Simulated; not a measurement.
The calculation used the in-house radial solver at this level: scalar-relativistic Kohn-Sham, PBEsol, spin-polarised, spherical densities, point nucleus. The occupation of the 5d shell is varied from At²⁺ ([Xe] 4f14 5d9 6s2 6p4 (high spin)) to At⁺ ([Xe] 4f14 5d10 6s2 6p4 (high spin)), with spherical fractional occupations. Wanted, and plotted below: the total energy less the straight line between the end points, and the eigenvalue of 5d↓ (the dashed line is minus the energy to take the whole electron out).

The curve is convex (below the straight line), with the largest deviation among the points computed, −1.84 eV, at 0.5. The end points differ by 55.6 eV, the energy to take the electron out. The eigenvalue, which is the slope of the energy (Janak's theorem), moves from −63.1 eV at 0 to −48.4 eV at 1; for a straight line it would stay constant, and a parabola would sag by an eighth of this change, scaled to a whole electron, 1.84 eV. Convexity is the mark of the delocalisation error, which puts fractional charges too low; for p, d and f shells the spherical spreading of the fraction adds to it. The shell lies under occupied ones, so the straight line is a guide here rather than an exact condition.

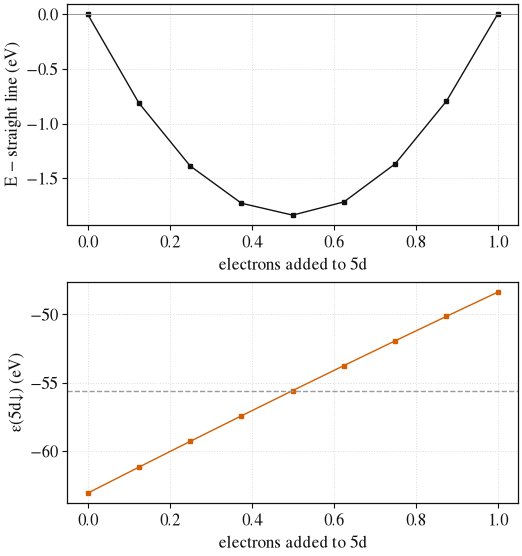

Cost: 9 timed runs behind this needed 0.44 s of wall time each, on one thread (processor not recorded).
